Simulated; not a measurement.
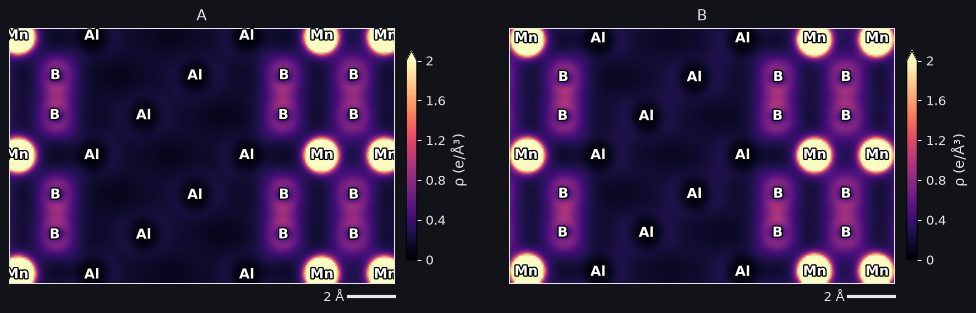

MnAl₂B₃. The valence charge density (pseudo) of two cells that differ in size and shape, on the (110) plane of each (indices in the axes of the calculation cell), at one length scale and on one colour scale; one has 9.4 and the other 10.3 Å³ an atom.

Space group P-3m1; a generated structure, not necessarily the stable one; spin-polarised.

All numbers below come from DFT PBE, scalar-relativistic, plane waves, PAW.

Which is the denser cell? Describe the effect of the change.

Answer. Panel B is the smaller cell, by 9 % in volume. From the larger cell to the smaller, the shortest Al–B contact goes from 2.34 to 2.26 Å, and the density at its midpoint from 0.32 to 0.36 e/Å³; Mn–B goes from 2.21 to 2.16 Å, and the density at its midpoint from 0.47 to 0.51 e/Å³; B–B goes from 1.72 to 1.69 Å, and the density at its midpoint from 0.83 to 0.88 e/Å³; the pressure goes from 0.0 to 16 GPa; the largest moment (Mn) goes from 2.1 to 1.8 μB.

Cost: of two timed runs behind this (inputs of 12 atoms), the shorter needed 93 s of wall time and the longer 2 min, on one thread of Intel Xeon 6975P-C (Granite Rapids). Among them: PBE fixed-volume relaxation, 2 min. The hosts were shared, so the times are rough. The program was a development build.
